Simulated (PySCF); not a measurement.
Geometry relaxation, with input and output: C₂H₇NO₂Si

- system: C₂H₇NO₂Si, SMILES N[SiH]1OCCO1
- method: PBE0-D3(BJ)/def2-SVP geometry optimisation, gas phase (PySCF 2.14.0)

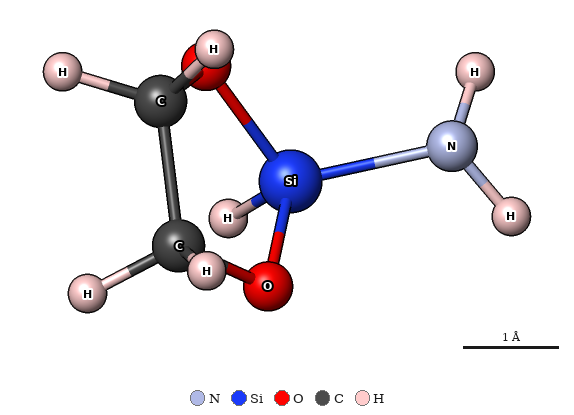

**Figure 1.** The structure as given in the input (ball-and-stick view, seen at a tilt).

Input:
```
{"job": {"xc": "PBE0", "basis": "def2-SVP", "d3": "d3bj", "grid": 1, "shake": 0.01, "kind": "geom"}, "charge": 0, "multiplicity": 1}
N      2.102990     0.144780     1.030440
Si     1.019050     0.176920    -0.331980
O      0.107610    -1.192280    -0.311390
C     -1.201850    -0.889630    -0.377740
C     -1.429290     0.576430     0.024290
O     -0.211880     1.249950    -0.148110
H      2.613360     1.011350     1.200950
H      2.702450    -0.622930     1.122110
H      1.597570     0.411560    -1.631770
H     -1.782760    -1.569960     0.299300
H     -1.586900    -1.050590    -1.394530
H     -2.183140     1.071900    -0.571320
H     -1.741390     0.665610     1.079430
```

The first line tells a small driver script what to run in PySCF; the rest is the geometry in Å.

Hardware: 1 CPU thread, shared host.

Command:
```bash
OMP_NUM_THREADS=1 python <driver script> task.json out
```

What the program printed:
```
step   0  E = -574.46223028  max force = 0.055429
step   1  E = -574.47022350  max force = 0.015410
step   2  E = -574.47077587  max force = 0.005592
step   3  E = -574.47101988  max force = 0.002132
step   4  E = -574.47126639  max force = 0.005926
step   5  E = -574.47154594  max force = 0.009734
step   6  E = -574.47184353  max force = 0.009265
step   7  E = -574.47228610  max force = 0.003598
step   8  E = -574.47314679  max force = 0.011137
step   9  E = -574.47389900  max force = 0.017648
step  10  E = -574.47505504  max force = 0.021478
step  11  E = -574.47599938  max force = 0.007905
step  12  E = -574.47657240  max force = 0.003058
step  13  E = -574.47681598  max force = 0.002227
step  14  E = -574.47690795  max force = 0.002799
step  15  E = -574.47697042  max force = 0.001879
step  16  E = -574.47698898  max force = 0.000563
step  17  E = -574.47699480  max force = 0.000358
optimisation converged
```

Trajectory as extended XYZ (Å, eV, eV/Å), 18 frames, from step=0 to step=17:
```
13
Properties=species:S:1:pos:R:3:forces:R:3 step=0 energy=-15631.91350
N     2.1030    0.1448    1.0304   -1.3827   1.8324  -0.7525
Si    1.0191    0.1769   -0.3320    0.9313   0.0659   1.1623
O     0.1076   -1.1923   -0.3114    1.9963  -1.0819   0.1154
C    -1.2019   -0.8896   -0.3777   -2.8503  -0.3489   0.2769
C    -1.4293    0.5764    0.0243    0.2596   0.0221   0.8056
O    -0.2119    1.2499   -0.1481   -0.0443   0.8112  -0.0451
H     2.6134    1.0113    1.2009   -0.0372  -0.1866   0.0295
H     2.7024   -0.6229    1.1221    1.1634  -1.5255   0.2081
H     1.5976    0.4116   -1.6318    0.5976   0.1134  -0.7437
H    -1.7828   -1.5700    0.2993    0.1501   0.3361  -0.3666
H    -1.5869   -1.0506   -1.3945   -0.1596  -0.0986  -0.3015
H    -2.1831    1.0719   -0.5713   -0.6032   0.1476  -0.4637
H    -1.7414    0.6656    1.0794   -0.0210  -0.0871   0.0752
13
Properties=species:S:1:pos:R:3:forces:R:3 step=1 energy=-15632.13101
N     1.5680   -0.0837    0.6714    0.2224  -0.3960   0.0448
Si    0.5173   -0.1095   -0.6900   -0.1639  -0.0097  -0.0315
O    -0.3891   -1.5151   -0.7060   -0.4596   0.0521   0.0096
C    -1.7855   -1.1939   -0.7749    0.7924   0.1321   0.0495
C    -1.9532    0.2535   -0.2662   -0.0184   0.0053  -0.2837
O    -0.7584    0.9617   -0.5398   -0.0617  -0.0259  -0.0517
H     2.0751    0.7725    0.8701   -0.0039   0.0482  -0.0206
H     2.1971   -0.8839    0.7892   -0.2730   0.2796  -0.0111
H     1.2067    0.1282   -1.9890   -0.0353   0.0101   0.0295
H    -2.3552   -1.9094   -0.1688   -0.0437  -0.0699   0.1063
H    -2.1266   -1.2890   -1.8175   -0.0256   0.0149  -0.1242
H    -2.7957    0.7508   -0.7824    0.0772  -0.0425   0.1158
H    -2.1583    0.2653    0.8143   -0.0070   0.0017   0.1672
13
Properties=species:S:1:pos:R:3:forces:R:3 step=2 energy=-15632.14604
N     1.5472   -0.0875    0.6704    0.0581  -0.0527   0.0030
Si    0.5116   -0.1068   -0.7016    0.0247   0.0332   0.0006
O    -0.3847   -1.5152   -0.7153   -0.2298   0.0614  -0.0069
C    -1.7688   -1.1892   -0.7774    0.2875  -0.1011   0.0533
C    -1.9440    0.2536   -0.2664   -0.0273  -0.0287  -0.0113
O    -0.7610    0.9674   -0.5593    0.0327   0.0209  -0.0818
H     2.0568    0.7679    0.8702   -0.0034   0.0005  -0.0127
H     2.1592   -0.8884    0.8050   -0.0659   0.0263   0.0278
H     1.2045    0.1287   -1.9967   -0.0082   0.0271   0.0078
H    -2.3312   -1.9068   -0.1596   -0.0523   0.0191  -0.0207
H    -2.1206   -1.2850   -1.8204   -0.0156   0.0160  -0.0131
H    -2.7973    0.7454   -0.7614   -0.0149  -0.0086   0.0388
H    -2.1297    0.2632    0.8228    0.0142  -0.0133   0.0152
13
Properties=species:S:1:pos:R:3:forces:R:3 step=3 energy=-15632.15268
N     1.5290   -0.0864    0.6703   -0.0329   0.1096  -0.0480
Si    0.5124   -0.1016   -0.7161    0.0714   0.0159   0.0354
O    -0.3820   -1.5113   -0.7298   -0.0107  -0.0088  -0.0202
C    -1.7585   -1.1894   -0.7798   -0.0132  -0.0749   0.0241
C    -1.9330    0.2503   -0.2649   -0.0351  -0.0151   0.0938
O    -0.7613    0.9714   -0.5867   -0.0043   0.0230  -0.0764
H     2.0444    0.7653    0.8713    0.0108  -0.0207  -0.0046
H     2.1189   -0.8941    0.8330    0.0257  -0.0906   0.0470
H     1.2129    0.1359   -2.0055    0.0080   0.0267   0.0075
H    -2.3206   -1.9053   -0.1575   -0.0296   0.0240  -0.0444
H    -2.1252   -1.2794   -1.8199    0.0104   0.0004   0.0176
H    -2.8027    0.7356   -0.7343   -0.0328   0.0188   0.0021
H    -2.0924    0.2564    0.8304    0.0324  -0.0084  -0.0340
13
Properties=species:S:1:pos:R:3:forces:R:3 step=4 energy=-15632.15939
N     1.5031   -0.0808    0.6700   -0.0544   0.1751  -0.0772
Si    0.5146   -0.0933   -0.7361    0.0605  -0.0152   0.0521
O    -0.3771   -1.5065   -0.7544    0.2107  -0.0699  -0.0212
C    -1.7477   -1.1913   -0.7848   -0.3047   0.0173   0.0107
C    -1.9193    0.2452   -0.2609   -0.0148  -0.0076   0.0973
O    -0.7654    0.9748   -0.6311   -0.0292   0.0170  -0.0542
H     2.0340    0.7611    0.8714    0.0293  -0.0348   0.0035
H     2.0542   -0.9034    0.8803    0.0374  -0.1195   0.0507
H     1.2321    0.1493   -2.0139    0.0170   0.0270   0.0078
H    -2.3090   -1.9072   -0.1607    0.0071   0.0094  -0.0341
H    -2.1333   -1.2729   -1.8199    0.0356  -0.0035   0.0258
H    -2.8121    0.7248   -0.6902   -0.0260   0.0182  -0.0177
H    -2.0320    0.2475    0.8407    0.0315  -0.0134  -0.0435
13
Properties=species:S:1:pos:R:3:forces:R:3 step=5 energy=-15632.16699
N     1.4656   -0.0685    0.6694   -0.0185   0.1778  -0.0849
Si    0.5175   -0.0800   -0.7629    0.0144  -0.0599   0.0376
O    -0.3680   -1.5001   -0.7906    0.3720  -0.1107  -0.0139
C    -1.7364   -1.1941   -0.7923   -0.5005   0.1117   0.0066
C    -1.8999    0.2376   -0.2556    0.0155   0.0000   0.0353
O    -0.7756    0.9770   -0.6990   -0.0598   0.0041   0.0048
H     2.0308    0.7503    0.8699    0.0441  -0.0431   0.0081
H     1.9444   -0.9143    0.9528   -0.0020  -0.0956   0.0414
H     1.2643    0.1733   -2.0202    0.0192   0.0284   0.0088
H    -2.2923   -1.9134   -0.1669    0.0515  -0.0077  -0.0078
H    -2.1448   -1.2643   -1.8199    0.0556  -0.0069   0.0199
H    -2.8232    0.7096   -0.6252   -0.0081   0.0106  -0.0260
H    -1.9401    0.2342    0.8509    0.0166  -0.0089  -0.0298
13
Properties=species:S:1:pos:R:3:forces:R:3 step=6 energy=-15632.17509
N     1.4271   -0.0504    0.6654    0.0510   0.1219  -0.0684
Si    0.5187   -0.0623   -0.7902   -0.0368  -0.0950  -0.0013
O    -0.3541   -1.4935   -0.8268    0.3655  -0.0962   0.0128
C    -1.7263   -1.1982   -0.7981   -0.4764   0.1494  -0.0083
C    -1.8803    0.2288   -0.2513    0.0402   0.0078  -0.0673
O    -0.7934    0.9766   -0.7737   -0.0671  -0.0151   0.0990
H     2.0473    0.7274    0.8629    0.0465  -0.0418   0.0042
H     1.7982   -0.9184    1.0343   -0.0624  -0.0313   0.0157
H     1.2988    0.2091   -2.0219    0.0144   0.0306   0.0091
H    -2.2699   -1.9245   -0.1708    0.0786  -0.0233   0.0240
H    -2.1525   -1.2601   -1.8183    0.0471  -0.0064   0.0064
H    -2.8319    0.6920   -0.5554    0.0113  -0.0032  -0.0282
H    -1.8396    0.2211    0.8545   -0.0120   0.0026   0.0021
13
Properties=species:S:1:pos:R:3:forces:R:3 step=7 energy=-15632.18714
N     1.4114   -0.0316    0.6566    0.1161  -0.0002  -0.0173
Si    0.5184   -0.0438   -0.8057   -0.0869  -0.0926  -0.0321
O    -0.3384   -1.4870   -0.8436    0.1554  -0.0170   0.0628
C    -1.7216   -1.2028   -0.7996   -0.1850   0.1137  -0.0643
C    -1.8736    0.2213   -0.2514    0.0729   0.0212  -0.1432
O    -0.8131    0.9758   -0.8196   -0.0547  -0.0552   0.1577
H     2.0987    0.6890    0.8443    0.0348  -0.0299  -0.0108
H     1.6605   -0.9094    1.1020   -0.1064   0.0665  -0.0233
H     1.3207    0.2507   -2.0172   -0.0005   0.0322   0.0086
H    -2.2500   -1.9382   -0.1719    0.0701  -0.0309   0.0494
H    -2.1477   -1.2650   -1.8181    0.0013  -0.0055  -0.0122
H    -2.8414    0.6766   -0.5159    0.0312  -0.0197  -0.0221
H    -1.7818    0.2117    0.8505   -0.0482   0.0176   0.0470
13
Properties=species:S:1:pos:R:3:forces:R:3 step=8 energy=-15632.21055
N     1.4290   -0.0031    0.6300    0.1107  -0.2602   0.1147
Si    0.5181   -0.0108   -0.8147   -0.1159  -0.0385  -0.0681
O    -0.3092   -1.4743   -0.8398   -0.4205   0.1707   0.1352
C    -1.7197   -1.2114   -0.8009    0.5727  -0.0297  -0.1714
C    -1.8823    0.2077   -0.2575    0.1124   0.0614  -0.2184
O    -0.8476    0.9752   -0.8541   -0.0067  -0.1537   0.2093
H     2.2530    0.5636    0.7821    0.0044   0.0268  -0.0478
H     1.4175   -0.8300    1.2241   -0.0667   0.2292  -0.1093
H     1.3388    0.3346   -1.9996   -0.0202   0.0220   0.0108
H    -2.2215   -1.9654   -0.1781    0.0015  -0.0340   0.0755
H    -2.1174   -1.2838   -1.8265   -0.1116   0.0025  -0.0477
H    -2.8645    0.6493   -0.4943    0.0530  -0.0382   0.0003
H    -1.7521    0.1958    0.8395   -0.1131   0.0417   0.1169
13
Properties=species:S:1:pos:R:3:forces:R:3 step=9 energy=-15632.23102
N     1.4898   -0.0006    0.6166    0.0369  -0.3419   0.1513
Si    0.5188   -0.0090   -0.7862   -0.1004   0.0529  -0.0444
O    -0.3105   -1.4699   -0.7941   -0.6316   0.2245   0.1047
C    -1.7312   -1.2099   -0.8032    0.9075  -0.1200  -0.1242
C    -1.9151    0.2077   -0.2657    0.1076   0.0805  -0.1273
O    -0.8487    0.9788   -0.7897    0.0145  -0.1833   0.1039
H     2.3497    0.5199    0.7266   -0.0054   0.0295  -0.0714
H     1.4361   -0.7980    1.2478   -0.0308   0.2453  -0.0852
H     1.3176    0.3468   -1.9836   -0.0443   0.0202  -0.0047
H    -2.2366   -1.9694   -0.1909   -0.0546  -0.0175   0.0469
H    -2.0887   -1.2916   -1.8420   -0.1328   0.0063  -0.0525
H    -2.8801    0.6504   -0.5631    0.0398  -0.0323   0.0152
H    -1.8589    0.1922    0.8380   -0.1064   0.0357   0.0878
13
Properties=species:S:1:pos:R:3:forces:R:3 step=10 energy=-15632.26248
N     1.5959   -0.0140    0.5790   -0.1656  -0.1731   0.1233
Si    0.5173   -0.0040   -0.7351    0.0481   0.1364  -0.0970
O    -0.3147   -1.4590   -0.7075   -0.8441   0.1763  -0.0869
C    -1.7367   -1.2087   -0.8196    1.1044  -0.3249   0.1113
C    -1.9600    0.1985   -0.2781   -0.1055   0.0599  -0.0462
O    -0.8605    0.9725   -0.6946    0.1765  -0.0416   0.1422
H     2.5479    0.3218    0.5789   -0.0042   0.0835  -0.0830
H     1.3779   -0.5940    1.3815    0.0848   0.0752   0.0329
H     1.2771    0.3918   -1.9444   -0.0193  -0.0497  -0.0352
H    -2.2613   -1.9800   -0.2372   -0.1155   0.0126  -0.0425
H    -2.0231   -1.2911   -1.8815   -0.1231   0.0252  -0.0092
H    -2.8938    0.6418   -0.6591   -0.0187   0.0009   0.0052
H    -2.0240    0.1720    0.8282   -0.0178   0.0196  -0.0149
13
Properties=species:S:1:pos:R:3:forces:R:3 step=11 energy=-15632.28818
N     1.6662   -0.0246    0.5706   -0.1026  -0.0544  -0.1780
Si    0.5088   -0.0229   -0.6755    0.1594   0.2091  -0.0025
O    -0.3445   -1.4590   -0.6307   -0.3055  -0.0855  -0.1595
C    -1.7335   -1.2039   -0.8212    0.4065  -0.2586   0.2451
C    -1.9932    0.2047   -0.2811   -0.2752  -0.0106   0.0066
O    -0.8462    0.9645   -0.5498    0.1301   0.1607   0.0788
H     2.5940    0.3663    0.4827   -0.0106   0.0091  -0.0330
H     1.5561   -0.6229    1.3754    0.0056  -0.0206   0.2045
H     1.2001    0.3543   -1.9322    0.0091  -0.0264  -0.0149
H    -2.3029   -1.9698   -0.2691   -0.0710   0.0438  -0.1051
H    -1.9853   -1.2778   -1.8965   -0.0120   0.0145   0.0527
H    -2.8661    0.6648   -0.7693   -0.0588   0.0197  -0.0263
H    -2.2114    0.1737    0.8071    0.1249  -0.0007  -0.0682
13
Properties=species:S:1:pos:R:3:forces:R:3 step=12 energy=-15632.30377
N     1.6693   -0.0378    0.5597   -0.0176  -0.0170  -0.0970
Si    0.5093   -0.0237   -0.6785    0.0561   0.1279   0.0035
O    -0.3484   -1.4613   -0.6389   -0.1001  -0.0545  -0.0964
C    -1.7284   -1.2078   -0.8207    0.1206  -0.0761   0.0440
C    -1.9937    0.2029   -0.2796   -0.1572  -0.0594   0.1124
O    -0.8435    0.9662   -0.5386    0.0811   0.0755   0.0201
H     2.6131    0.3044    0.4448   -0.0032   0.0252  -0.0079
H     1.5243   -0.5398    1.4239    0.0092  -0.0047   0.1266
H     1.2038    0.3570   -1.9321    0.0196  -0.0501  -0.0099
H    -2.3100   -1.9753   -0.2843   -0.0331   0.0377  -0.0412
H    -1.9831   -1.2674   -1.8960   -0.0266  -0.0132   0.0145
H    -2.8719    0.6647   -0.7591    0.0010   0.0035  -0.0321
H    -2.1987    0.1653    0.8097    0.0504   0.0050  -0.0367
13
Properties=species:S:1:pos:R:3:forces:R:3 step=13 energy=-15632.31040
N     1.6695   -0.0431    0.5525    0.0295  -0.0214  -0.0146
Si    0.5107   -0.0297   -0.6854   -0.0457   0.0242   0.0286
O    -0.3557   -1.4674   -0.6605    0.0905  -0.0216  -0.0412
C    -1.7293   -1.2097   -0.8259   -0.1145   0.0653  -0.0387
C    -1.9906    0.1974   -0.2681   -0.0143  -0.0442   0.0513
O    -0.8386    0.9639   -0.5324    0.0315  -0.0003   0.0022
H     2.6190    0.2768    0.4193   -0.0038   0.0249   0.0029
H     1.5103   -0.4632    1.4591    0.0030   0.0235   0.0148
H     1.2147    0.3355   -1.9379    0.0118  -0.0367  -0.0034
H    -2.3216   -1.9758   -0.3006    0.0048  -0.0074   0.0152
H    -1.9992   -1.2530   -1.8988   -0.0020  -0.0088   0.0022
H    -2.8736    0.6640   -0.7343    0.0146   0.0056  -0.0106
H    -2.1735    0.1516    0.8234   -0.0053  -0.0032  -0.0088
13
Properties=species:S:1:pos:R:3:forces:R:3 step=14 energy=-15632.31290
N     1.6829   -0.0464    0.5432    0.0121  -0.0208   0.0333
Si    0.5099   -0.0389   -0.6808   -0.0665  -0.0184   0.0102
O    -0.3646   -1.4736   -0.6657    0.1206  -0.0127  -0.0260
C    -1.7359   -1.2092   -0.8308   -0.1439   0.0713  -0.0251
C    -1.9933    0.1930   -0.2587    0.0288  -0.0213  -0.0128
O    -0.8351    0.9570   -0.5108    0.0162   0.0000   0.0208
H     2.6349    0.2548    0.3857   -0.0013   0.0255  -0.0029
H     1.5226   -0.3924    1.4810   -0.0011   0.0179  -0.0198
H     1.2133    0.3131   -1.9372    0.0009  -0.0273  -0.0107
H    -2.3350   -1.9769   -0.3153    0.0212  -0.0119   0.0217
H    -2.0069   -1.2407   -1.9040    0.0137  -0.0035  -0.0019
H    -2.8700    0.6695   -0.7268    0.0101   0.0027   0.0046
H    -2.1807    0.1380    0.8308   -0.0107  -0.0014   0.0086
13
Properties=species:S:1:pos:R:3:forces:R:3 step=15 energy=-15632.31460
N     1.6873   -0.0457    0.5351    0.0195  -0.0322   0.0274
Si    0.5087   -0.0494   -0.6844   -0.0301  -0.0435   0.0021
O    -0.3704   -1.4817   -0.6832    0.0783   0.0173   0.0125
C    -1.7431   -1.2080   -0.8338   -0.0966   0.0456  -0.0120
C    -1.9897    0.1893   -0.2457    0.0567   0.0131  -0.0568
O    -0.8286    0.9517   -0.4969   -0.0272  -0.0212   0.0176
H     2.6343    0.2653    0.3660   -0.0025   0.0098   0.0007
H     1.5316   -0.3511    1.4880   -0.0111   0.0205  -0.0438
H     1.2108    0.2827   -1.9473   -0.0030   0.0049   0.0013
H    -2.3411   -1.9783   -0.3206    0.0209  -0.0075   0.0197
H    -2.0229   -1.2287   -1.9048    0.0141   0.0009  -0.0061
H    -2.8649    0.6764   -0.7056   -0.0006  -0.0067   0.0153
H    -2.1701    0.1249    0.8438   -0.0184  -0.0009   0.0221
13
Properties=species:S:1:pos:R:3:forces:R:3 step=16 energy=-15632.31511
N     1.6968   -0.0487    0.5275    0.0088  -0.0203   0.0181
Si    0.5075   -0.0550   -0.6811   -0.0071  -0.0200  -0.0168
O    -0.3737   -1.4845   -0.6804    0.0159   0.0070   0.0034
C    -1.7476   -1.2069   -0.8339   -0.0130  -0.0001   0.0063
C    -1.9916    0.1885   -0.2420    0.0271   0.0129  -0.0290
O    -0.8268    0.9472   -0.4811   -0.0167   0.0066   0.0164
H     2.6436    0.2564    0.3468   -0.0019   0.0097  -0.0010
H     1.5421   -0.3215    1.4897   -0.0094   0.0044  -0.0134
H     1.2034    0.2753   -1.9480   -0.0061   0.0020  -0.0039
H    -2.3446   -1.9787   -0.3219    0.0055  -0.0008   0.0053
H    -2.0230   -1.2257   -1.9059    0.0054   0.0015  -0.0003
H    -2.8620    0.6805   -0.7054   -0.0043  -0.0029   0.0070
H    -2.1821    0.1203    0.8461   -0.0041   0.0001   0.0078
13
Properties=species:S:1:pos:R:3:forces:R:3 step=17 energy=-15632.31526
N     1.6966   -0.0494    0.5246    0.0091  -0.0184  -0.0094
Si    0.5074   -0.0551   -0.6843    0.0080  -0.0011  -0.0058
O    -0.3725   -1.4844   -0.6818   -0.0099   0.0037   0.0029
C    -1.7476   -1.2069   -0.8317    0.0140  -0.0105   0.0037
C    -1.9900    0.1890   -0.2407    0.0064   0.0069  -0.0019
O    -0.8262    0.9477   -0.4812   -0.0109   0.0058   0.0036
H     2.6418    0.2628    0.3472   -0.0026   0.0073   0.0034
H     1.5405   -0.3279    1.4846   -0.0054   0.0032   0.0013
H     1.2001    0.2765   -1.9527   -0.0026   0.0024   0.0001
H    -2.3417   -1.9787   -0.3163   -0.0012   0.0016  -0.0005
H    -2.0248   -1.2273   -1.9032   -0.0018  -0.0003   0.0015
H    -2.8620    0.6802   -0.7019   -0.0028  -0.0008   0.0006
H    -2.1795    0.1210    0.8479   -0.0004   0.0002   0.0005
```

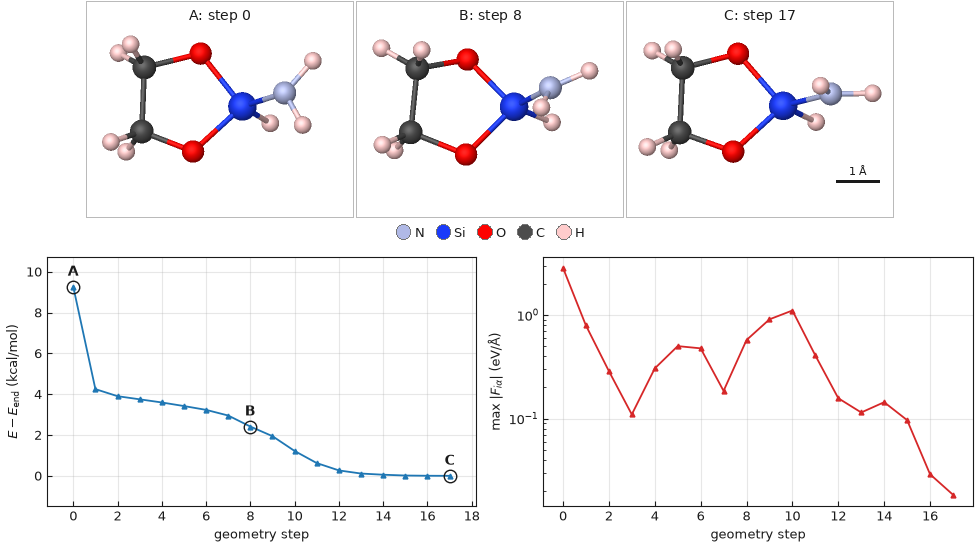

**Figure 2.** Frames of the relaxation (ball-and-stick view, seen at a tilt) above the curves, on which the letters mark them (steps are counted from 0).

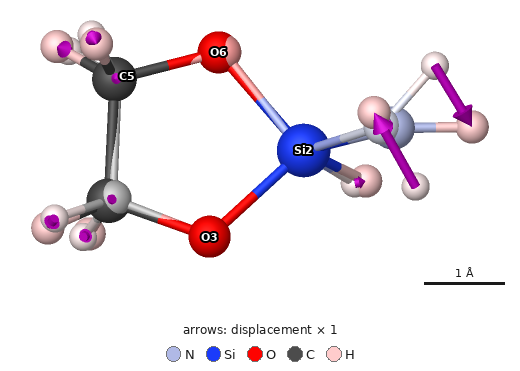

**Figure 3.** Start (faint) and end (solid) with the displacements as pink arrows, at true length (ball-and-stick view, seen at a tilt). The two geometries are laid on each other by the best rigid fit. The largest move after the best rigid fit is that of H8, 1.12 Å. By element the largest moves are H 1.12 Å, N 0.23 Å, C 0.10 Å, O 0.07 Å, Si 0.03 Å. Among the contacts that change: O3–C4 1.346 → 1.411 Å, N1–Si2 1.741 → 1.696 Å, Si2–H9 1.442 → 1.483 Å, Si2–O3 1.645 → 1.678 Å. Among the angles that change: N1–Si2–H9 117.3° → 106.3°, Si2–N1–H7 115.2° → 122.1°, Si2–N1–H8 118.0° → 124.6°. The energy falls by 9.26 kcal/mol in 17 geometry steps. The largest force component goes from 2.9 to 0.018 eV/Å. (Atoms are counted from 1 in the order of the input.)

Results in brief:

```tsv
quantity	value
outcome	converged
total energy	−574.476995 hartree
dipole moment	1.09 D
point group	C1
wall time	95 s
peak memory	0.52 GiB
```

Hardware: one thread of Arm Neoverse V1. The machine was shared with other jobs.
